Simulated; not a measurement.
# Molecular dynamics, with input and output: ScSiH$_{3}$Cl$_{2}$O (part 1 of 3)

The run: molecular dynamics of ScSiH$_{3}$Cl$_{2}$O. Method and program: RKS PBE0-D4/def2-SVP.

It belongs to a series of runs on one base structure; here: dynamics from the highest image of the converged band. Figures and captions count atoms from 1; the log counts them from 0 in places.

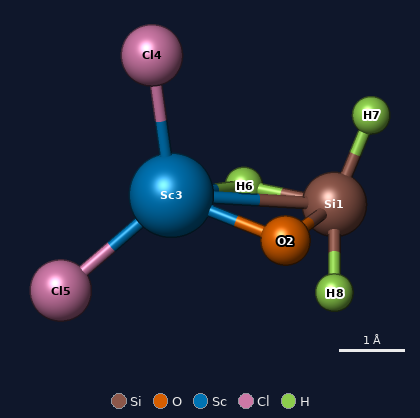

*The starting structure (ball-and-stick view, seen at a tilt; atoms are numbered from 1 in the order of the input). Sticks mark near contacts.*

Bond lengths as drawn: Cl–Sc 2.28 Å, H–Sc 2.22 Å, H–Si 1.50 to 1.58 Å, O–Sc 1.92 Å, O–Si 1.82 Å and Sc–Si 2.83 Å.

**Input**
```yaml
crystal:
  periodic: [false, false, false]
  atoms:
    - { symbol: Si, position_ang: [0.349972, -0.774564, 1.343633] }
    - { symbol: O, position_ang: [1.196356, -0.192724, -0.159088] }
    - { symbol: Sc, position_ang: [-0.293819, 0.678869, -0.995364] }
    - { symbol: Cl, position_ang: [-1.60239, -0.668927, -2.288305] }
    - { symbol: Cl, position_ang: [-0.271692, 2.95393, -1.151799] }
    - { symbol: H, position_ang: [-0.861088, 0.181252, 1.096323] }
    - { symbol: H, position_ang: [-0.242819, -2.130519, 1.093753] }
    - { symbol: H, position_ang: [1.725481, -0.047318, 1.060848] }
basis:
  gaussian: { orbitals: def2-SVP }
hamiltonian:
  xc: pbe0
  dispersion: d4
md:
  timestep: 0.5
  n_steps: 200
  ensemble: nve
  temperature: 100.0
  initial_velocities: maxwell_boltzmann
  seed: 10310
```

Run on 2 threads of AMD EPYC (Zen 5), 16 GiB of memory available, shared host.

Launched with:
```bash
dft run input.yaml --threads 2 --pin off --max-ram 3072MiB --backend cpu --events-out ev --progress --plain --runs-dir out
```

**Log**
```
Engine: dft, x86_64-unknown-linux-gnu
Functional definition: PBE0
  parameter a = 0.25
  parameter kappa = 0.804
  parameter beta = 0.06672455060314922
  exchange = (1 - a)*pbe_x(kappa = kappa, mu = beta*pi^2/3) + a*exact_x
  correlation = pbe_c(beta = beta)
1213 factors; integrals over basis functions are off by at most 3.8e-4 eV
mean field evaluation 1: about -55682.6859 eV, gradient 5.7e1 eV
mean field evaluation 2: about -55602.9104 eV, gradient 2.0e2 eV
mean field evaluation 4: about -55688.8038 eV, gradient 1.3e1 eV
mean field evaluation 8: about -55689.3951 eV, gradient 1.2e-1 eV
mean field evaluation 16: about -55689.3952 eV, gradient 4.1e-5 eV
mean field -55689.39517041 eV, -2046.5475248848 hartree, gradient 4.1e-5 eV, S^2 0.000000; 0 other end points of the search recorded, 0 dependent functions left out
the calculation of the forces begins
reference -55689.39524691 eV, -2046.5475276960 hartree; 40, 40 occupied and 74, 74 virtual orbitals, 1213 factors
md step     0: t =     0.00 fs  T =   100.0 K  F+E_penalty+E_count = -55689.60341907 eV  E_kin = 0.077556 eV  conserved = -55689.52586307 eV  (27 SCF iters)
these checks for a lower state are left out or cut short: starts, cluster_reference, orbital_swaps, neighbouring_geometries, increment
1213 factors; integrals over basis functions are off by at most 3.8e-4 eV
mean field -55689.39474756 eV, -2046.5475093452 hartree, gradient 1.8e-5 eV, S^2 0.000000; 0 other end points of the search recorded, 0 dependent functions left out
the calculation of the forces begins
reference -55689.39482408 eV, -2046.5475121573 hartree; 40, 40 occupied and 74, 74 virtual orbitals, 1213 factors
md step     1: t =     0.50 fs  T =    99.4 K  F+E_penalty+E_count = -55689.60296064 eV  E_kin = 0.077101 eV  conserved = -55689.52585964 eV  (26 SCF iters)
[... from here on the SCF iterations and repeated set-up lines of each step are left out, up to the last step ...]
md step     2: t =     1.00 fs  T =    97.8 K  F+E_penalty+E_count = -55689.60165871 eV  E_kin = 0.075812 eV  conserved = -55689.52584694 eV  (26 SCF iters)
md step     3: t =     1.50 fs  T =    95.3 K  F+E_penalty+E_count = -55689.59971890 eV  E_kin = 0.073893 eV  conserved = -55689.52582597 eV  (26 SCF iters)
md step     4: t =     2.00 fs  T =    92.4 K  F+E_penalty+E_count = -55689.59747686 eV  E_kin = 0.071678 eV  conserved = -55689.52579885 eV  (26 SCF iters)
md step     5: t =     2.50 fs  T =    89.7 K  F+E_penalty+E_count = -55689.59536555 eV  E_kin = 0.069597 eV  conserved = -55689.52576828 eV  (26 SCF iters)
md step     6: t =     3.00 fs  T =    87.9 K  F+E_penalty+E_count = -55689.59387232 eV  E_kin = 0.068135 eV  conserved = -55689.52573713 eV  (26 SCF iters)
md step     7: t =     3.50 fs  T =    87.4 K  F+E_penalty+E_count = -55689.59349408 eV  E_kin = 0.067786 eV  conserved = -55689.52570803 eV  (26 SCF iters)
md step     8: t =     4.00 fs  T =    89.0 K  F+E_penalty+E_count = -55689.59469942 eV  E_kin = 0.069018 eV  conserved = -55689.52568184 eV  (26 SCF iters)
md step     9: t =     4.50 fs  T =    93.2 K  F+E_penalty+E_count = -55689.59791105 eV  E_kin = 0.072253 eV  conserved = -55689.52565841 eV  (26 SCF iters)
md step    10: t =     5.00 fs  T =   100.4 K  F+E_penalty+E_count = -55689.60351214 eV  E_kin = 0.077877 eV  conserved = -55689.52563558 eV  (26 SCF iters)
md step    11: t =     5.50 fs  T =   111.2 K  F+E_penalty+E_count = -55689.61188243 eV  E_kin = 0.086273 eV  conserved = -55689.52560954 eV  (28 SCF iters)
md step    12: t =     6.00 fs  T =   126.2 K  F+E_penalty+E_count = -55689.62346064 eV  E_kin = 0.097885 eV  conserved = -55689.52557548 eV  (27 SCF iters)
md step    13: t =     6.50 fs  T =   146.1 K  F+E_penalty+E_count = -55689.63882450 eV  E_kin = 0.113296 eV  conserved = -55689.52552821 eV  (28 SCF iters)
md step    14: t =     7.00 fs  T =   171.9 K  F+E_penalty+E_count = -55689.65877678 eV  E_kin = 0.133313 eV  conserved = -55689.52546349 eV  (28 SCF iters)
md step    15: t =     7.50 fs  T =   205.1 K  F+E_penalty+E_count = -55689.68442094 eV  E_kin = 0.159042 eV  conserved = -55689.52537876 eV  (28 SCF iters)
md step    16: t =     8.00 fs  T =   247.5 K  F+E_penalty+E_count = -55689.71721115 eV  E_kin = 0.191937 eV  conserved = -55689.52527431 eV  (28 SCF iters)
md step    17: t =     8.50 fs  T =   301.5 K  F+E_penalty+E_count = -55689.75895988 eV  E_kin = 0.233805 eV  conserved = -55689.52515473 eV  (28 SCF iters)
md step    18: t =     9.00 fs  T =   369.7 K  F+E_penalty+E_count = -55689.81178575 eV  E_kin = 0.286757 eV  conserved = -55689.52502888 eV  (28 SCF iters)
md step    19: t =     9.50 fs  T =   455.3 K  F+E_penalty+E_count = -55689.87799054 eV  E_kin = 0.353079 eV  conserved = -55689.52491155 eV  (28 SCF iters, 3 dispersion substeps)
md step    20: t =    10.00 fs  T =   560.9 K  F+E_penalty+E_count = -55689.95985569 eV  E_kin = 0.435034 eV  conserved = -55689.52482195 eV  (28 SCF iters, 3 dispersion substeps)
md step    21: t =    10.50 fs  T =   689.3 K  F+E_penalty+E_count = -55690.05936257 eV  E_kin = 0.534580 eV  conserved = -55689.52478284 eV  (28 SCF iters, 3 dispersion substeps)
md step    22: t =    11.00 fs  T =   842.0 K  F+E_penalty+E_count = -55690.17785621 eV  E_kin = 0.653039 eV  conserved = -55689.52481711 eV  (27 SCF iters, 3 dispersion substeps)
md step    23: t =    11.50 fs  T =  1019.6 K  F+E_penalty+E_count = -55690.31569364 eV  E_kin = 0.790749 eV  conserved = -55689.52494487 eV  (28 SCF iters, 3 dispersion substeps)
md step    24: t =    12.00 fs  T =  1220.7 K  F+E_penalty+E_count = -55690.47193363 eV  E_kin = 0.946756 eV  conserved = -55689.52517730 eV  (28 SCF iters, 3 dispersion substeps)
md step    25: t =    12.50 fs  T =  1442.4 K  F+E_penalty+E_count = -55690.64414456 eV  E_kin = 1.118632 eV  conserved = -55689.52551257 eV  (28 SCF iters, 3 dispersion substeps)
md step    26: t =    13.00 fs  T =  1679.4 K  F+E_penalty+E_count = -55690.82839147 eV  E_kin = 1.302456 eV  conserved = -55689.52593549 eV  (27 SCF iters, 3 dispersion substeps)
md step    27: t =    13.50 fs  T =  1925.1 K  F+E_penalty+E_count = -55691.01942323 eV  E_kin = 1.493005 eV  conserved = -55689.52641866 eV  (27 SCF iters, 3 dispersion substeps)
md step    28: t =    14.00 fs  T =  2171.5 K  F+E_penalty+E_count = -55691.21103924 eV  E_kin = 1.684109 eV  conserved = -55689.52693024 eV  (26 SCF iters, 3 dispersion substeps)
md step    29: t =    14.50 fs  T =  2410.0 K  F+E_penalty+E_count = -55691.39655370 eV  E_kin = 1.869116 eV  conserved = -55689.52743774 eV  (26 SCF iters, 3 dispersion substeps)
md step    30: t =    15.00 fs  T =  2632.1 K  F+E_penalty+E_count = -55691.56928893 eV  E_kin = 2.041380 eV  conserved = -55689.52790855 eV  (27 SCF iters, 3 dispersion substeps)
md step    31: t =    15.50 fs  T =  2829.9 K  F+E_penalty+E_count = -55691.72306497 eV  E_kin = 2.194750 eV  conserved = -55689.52831477 eV  (27 SCF iters, 3 dispersion substeps)
md step    32: t =    16.00 fs  T =  2996.5 K  F+E_penalty+E_count = -55691.85263109 eV  E_kin = 2.323999 eV  conserved = -55689.52863182 eV  (26 SCF iters, 3 dispersion substeps)
md step    33: t =    16.50 fs  T =  3127.0 K  F+E_penalty+E_count = -55691.95401987 eV  E_kin = 2.425177 eV  conserved = -55689.52884299 eV  (27 SCF iters, 3 dispersion substeps)
md step    34: t =    17.00 fs  T =  3218.1 K  F+E_penalty+E_count = -55692.02477837 eV  E_kin = 2.495836 eV  conserved = -55689.52894203 eV  (27 SCF iters, 3 dispersion substeps)
md step    35: t =    17.50 fs  T =  3268.7 K  F+E_penalty+E_count = -55692.06403958 eV  E_kin = 2.535106 eV  conserved = -55689.52893345 eV  (27 SCF iters, 3 dispersion substeps)
md step    36: t =    18.00 fs  T =  3279.7 K  F+E_penalty+E_count = -55692.07243720 eV  E_kin = 2.543606 eV  conserved = -55689.52883146 eV  (26 SCF iters, 3 dispersion substeps)
md step    37: t =    18.50 fs  T =  3253.4 K  F+E_penalty+E_count = -55692.05188825 eV  E_kin = 2.523233 eV  conserved = -55689.52865575 eV  (27 SCF iters, 3 dispersion substeps)
md step    38: t =    19.00 fs  T =  3193.7 K  F+E_penalty+E_count = -55692.00530096 eV  E_kin = 2.476873 eV  conserved = -55689.52842788 eV  (27 SCF iters, 3 dispersion substeps)
md step    39: t =    19.50 fs  T =  3105.0 K  F+E_penalty+E_count = -55691.93625701 eV  E_kin = 2.408088 eV  conserved = -55689.52816896 eV  (31 SCF iters, 3 dispersion substeps)
md step    40: t =    20.00 fs  T =  2992.4 K  F+E_penalty+E_count = -55691.84870807 eV  E_kin = 2.320811 eV  conserved = -55689.52789733 eV  (32 SCF iters, 3 dispersion substeps)
md step    41: t =    20.50 fs  T =  2861.3 K  F+E_penalty+E_count = -55691.74671401 eV  E_kin = 2.219087 eV  conserved = -55689.52762655 eV  (28 SCF iters, 3 dispersion substeps)
md step    42: t =    21.00 fs  T =  2716.6 K  F+E_penalty+E_count = -55691.63424350 eV  E_kin = 2.106878 eV  conserved = -55689.52736565 eV  (31 SCF iters, 3 dispersion substeps)
md step    43: t =    21.50 fs  T =  2563.2 K  F+E_penalty+E_count = -55691.51505378 eV  E_kin = 1.987934 eV  conserved = -55689.52712025 eV  (31 SCF iters, 3 dispersion substeps)
md step    44: t =    22.00 fs  T =  2405.7 K  F+E_penalty+E_count = -55691.39264313 eV  E_kin = 1.865750 eV  conserved = -55689.52689271 eV  (31 SCF iters, 3 dispersion substeps)
md step    45: t =    22.50 fs  T =  2248.1 K  F+E_penalty+E_count = -55691.27024621 eV  E_kin = 1.743562 eV  conserved = -55689.52668462 eV  (31 SCF iters, 3 dispersion substeps)
md step    46: t =    23.00 fs  T =  2094.4 K  F+E_penalty+E_count = -55691.15083002 eV  E_kin = 1.624333 eV  conserved = -55689.52649696 eV  (31 SCF iters, 3 dispersion substeps)
md step    47: t =    23.50 fs  T =  1947.9 K  F+E_penalty+E_count = -55691.03708055 eV  E_kin = 1.510751 eV  conserved = -55689.52632987 eV  (31 SCF iters, 3 dispersion substeps)
md step    48: t =    24.00 fs  T =  1811.9 K  F+E_penalty+E_count = -55690.93139408 eV  E_kin = 1.405211 eV  conserved = -55689.52618287 eV  (32 SCF iters, 3 dispersion substeps)
md step    49: t =    24.50 fs  T =  1688.9 K  F+E_penalty+E_count = -55690.83587801 eV  E_kin = 1.309823 eV  conserved = -55689.52605489 eV  (31 SCF iters, 3 dispersion substeps)
md step    50: t =    25.00 fs  T =  1581.3 K  F+E_penalty+E_count = -55690.75236260 eV  E_kin = 1.226417 eV  conserved = -55689.52594552 eV  (30 SCF iters, 3 dispersion substeps)
md step    51: t =    25.50 fs  T =  1491.3 K  F+E_penalty+E_count = -55690.68241673 eV  E_kin = 1.156561 eV  conserved = -55689.52585550 eV  (30 SCF iters, 3 dispersion substeps)
md step    52: t =    26.00 fs  T =  1420.3 K  F+E_penalty+E_count = -55690.62735123 eV  E_kin = 1.101563 eV  conserved = -55689.52578857 eV  (32 SCF iters, 3 dispersion substeps)
md step    53: t =    26.50 fs  T =  1369.9 K  F+E_penalty+E_count = -55690.58816451 eV  E_kin = 1.062411 eV  conserved = -55689.52575357 eV  (31 SCF iters, 3 dispersion substeps)
md step    54: t =    27.00 fs  T =  1340.5 K  F+E_penalty+E_count = -55690.56537958 eV  E_kin = 1.039615 eV  conserved = -55689.52576466 eV  (31 SCF iters, 3 dispersion substeps)
md step    55: t =    27.50 fs  T =  1331.9 K  F+E_penalty+E_count = -55690.55879136 eV  E_kin = 1.032952 eV  conserved = -55689.52583889 eV  (30 SCF iters, 3 dispersion substeps)
md step    56: t =    28.00 fs  T =  1342.5 K  F+E_penalty+E_count = -55690.56721248 eV  E_kin = 1.041219 eV  conserved = -55689.52599317 eV  (31 SCF iters, 3 dispersion substeps)
md step    57: t =    28.50 fs  T =  1369.4 K  F+E_penalty+E_count = -55690.58826296 eV  E_kin = 1.062021 eV  conserved = -55689.52624241 eV  (31 SCF iters, 3 dispersion substeps)
md step    58: t =    29.00 fs  T =  1407.5 K  F+E_penalty+E_count = -55690.61820662 eV  E_kin = 1.091613 eV  conserved = -55689.52659410 eV  (30 SCF iters, 3 dispersion substeps)
md step    59: t =    29.50 fs  T =  1450.4 K  F+E_penalty+E_count = -55690.65190920 eV  E_kin = 1.124874 eV  conserved = -55689.52703537 eV  (30 SCF iters, 3 dispersion substeps)
md step    60: t =    30.00 fs  T =  1490.0 K  F+E_penalty+E_count = -55690.68310651 eV  E_kin = 1.155590 eV  conserved = -55689.52751603 eV  (28 SCF iters, 3 dispersion substeps)
md step    61: t =    30.50 fs  T =  1518.0 K  F+E_penalty+E_count = -55690.70522847 eV  E_kin = 1.177295 eV  conserved = -55689.52793380 eV  (30 SCF iters, 3 dispersion substeps)
md step    62: t =    31.00 fs  T =  1527.7 K  F+E_penalty+E_count = -55690.71296164 eV  E_kin = 1.184821 eV  conserved = -55689.52814093 eV  (30 SCF iters, 3 dispersion substeps)
md step    63: t =    31.50 fs  T =  1516.9 K  F+E_penalty+E_count = -55690.70441937 eV  E_kin = 1.176433 eV  conserved = -55689.52798659 eV  (31 SCF iters, 3 dispersion substeps)
md step    64: t =    32.00 fs  T =  1490.3 K  F+E_penalty+E_count = -55690.68323241 eV  E_kin = 1.155825 eV  conserved = -55689.52740720 eV  (30 SCF iters, 3 dispersion substeps)
md step    65: t =    32.50 fs  T =  1460.5 K  F+E_penalty+E_count = -55690.65921489 eV  E_kin = 1.132681 eV  conserved = -55689.52653377 eV  (30 SCF iters, 3 dispersion substeps)
md step    66: t =    33.00 fs  T =  1444.7 K  F+E_penalty+E_count = -55690.64613789 eV  E_kin = 1.120419 eV  conserved = -55689.52571933 eV  (30 SCF iters, 3 dispersion substeps)
md step    67: t =    33.50 fs  T =  1458.3 K  F+E_penalty+E_count = -55690.65639931 eV  E_kin = 1.131007 eV  conserved = -55689.52539232 eV  (31 SCF iters, 3 dispersion substeps)
md step    68: t =    34.00 fs  T =  1507.3 K  F+E_penalty+E_count = -55690.69480321 eV  E_kin = 1.169017 eV  conserved = -55689.52578612 eV  (31 SCF iters, 3 dispersion substeps)
md step    69: t =    34.50 fs  T =  1584.0 K  F+E_penalty+E_count = -55690.75526864 eV  E_kin = 1.228506 eV  conserved = -55689.52676294 eV  (30 SCF iters, 3 dispersion substeps)
md step    70: t =    35.00 fs  T =  1669.8 K  F+E_penalty+E_count = -55690.82291102 eV  E_kin = 1.295015 eV  conserved = -55689.52789580 eV  (30 SCF iters, 3 dispersion substeps)
md step    71: t =    35.50 fs  T =  1742.7 K  F+E_penalty+E_count = -55690.88027635 eV  E_kin = 1.351533 eV  conserved = -55689.52874309 eV  (31 SCF iters, 3 dispersion substeps)
md step    72: t =    36.00 fs  T =  1785.5 K  F+E_penalty+E_count = -55690.91386802 eV  E_kin = 1.384794 eV  conserved = -55689.52907393 eV  (29 SCF iters, 3 dispersion substeps)
md step    73: t =    36.50 fs  T =  1790.7 K  F+E_penalty+E_count = -55690.91772121 eV  E_kin = 1.388815 eV  conserved = -55689.52890579 eV  (30 SCF iters, 3 dispersion substeps)
md step    74: t =    37.00 fs  T =  1760.0 K  F+E_penalty+E_count = -55690.89337649 eV  E_kin = 1.364973 eV  conserved = -55689.52840351 eV  (30 SCF iters, 3 dispersion substeps)
md step    75: t =    37.50 fs  T =  1701.8 K  F+E_penalty+E_count = -55690.84759586 eV  E_kin = 1.319835 eV  conserved = -55689.52776061 eV  (29 SCF iters, 3 dispersion substeps)
md step    76: t =    38.00 fs  T =  1627.7 K  F+E_penalty+E_count = -55690.78953372 eV  E_kin = 1.262405 eV  conserved = -55689.52712875 eV  (29 SCF iters, 3 dispersion substeps)
md step    77: t =    38.50 fs  T =  1549.7 K  F+E_penalty+E_count = -55690.72845971 eV  E_kin = 1.201865 eV  conserved = -55689.52659445 eV  (31 SCF iters, 3 dispersion substeps)
md step    78: t =    39.00 fs  T =  1477.9 K  F+E_penalty+E_count = -55690.67239307 eV  E_kin = 1.146203 eV  conserved = -55689.52619023 eV  (30 SCF iters, 3 dispersion substeps)
md step    79: t =    39.50 fs  T =  1420.4 K  F+E_penalty+E_count = -55690.62752710 eV  E_kin = 1.101614 eV  conserved = -55689.52591328 eV  (28 SCF iters, 3 dispersion substeps)
md step    80: t =    40.00 fs  T =  1382.8 K  F+E_penalty+E_count = -55690.59818003 eV  E_kin = 1.072441 eV  conserved = -55689.52573906 eV  (31 SCF iters, 3 dispersion substeps)
md step    81: t =    40.50 fs  T =  1368.6 K  F+E_penalty+E_count = -55690.58707359 eV  E_kin = 1.061440 eV  conserved = -55689.52563405 eV  (31 SCF iters, 3 dispersion substeps)
md step    82: t =    41.00 fs  T =  1380.0 K  F+E_penalty+E_count = -55690.59581195 eV  E_kin = 1.070246 eV  conserved = -55689.52556614 eV  (31 SCF iters, 3 dispersion substeps)
md step    83: t =    41.50 fs  T =  1418.2 K  F+E_penalty+E_count = -55690.62541798 eV  E_kin = 1.099906 eV  conserved = -55689.52551163 eV  (31 SCF iters, 3 dispersion substeps)
md step    84: t =    42.00 fs  T =  1484.4 K  F+E_penalty+E_count = -55690.67672625 eV  E_kin = 1.151260 eV  conserved = -55689.52546602 eV  (32 SCF iters, 3 dispersion substeps)
md step    85: t =    42.50 fs  T =  1579.5 K  F+E_penalty+E_count = -55690.75044781 eV  E_kin = 1.225001 eV  conserved = -55689.52544682 eV  (32 SCF iters, 3 dispersion substeps)
md step    86: t =    43.00 fs  T =  1703.8 K  F+E_penalty+E_count = -55690.84686876 eV  E_kin = 1.321380 eV  conserved = -55689.52548900 eV  (32 SCF iters, 3 dispersion substeps)
md step    87: t =    43.50 fs  T =  1856.3 K  F+E_penalty+E_count = -55690.96527783 eV  E_kin = 1.439641 eV  conserved = -55689.52563686 eV  (32 SCF iters, 3 dispersion substeps)
```

Time and hardware: the PBE0-D4/def2-SVP dynamics run behind this (8 atoms in its input) needed 5.2 min on 2 threads of AMD EPYC 9R45 (Zen 5). The machine was shared with other jobs. The program was a development build.
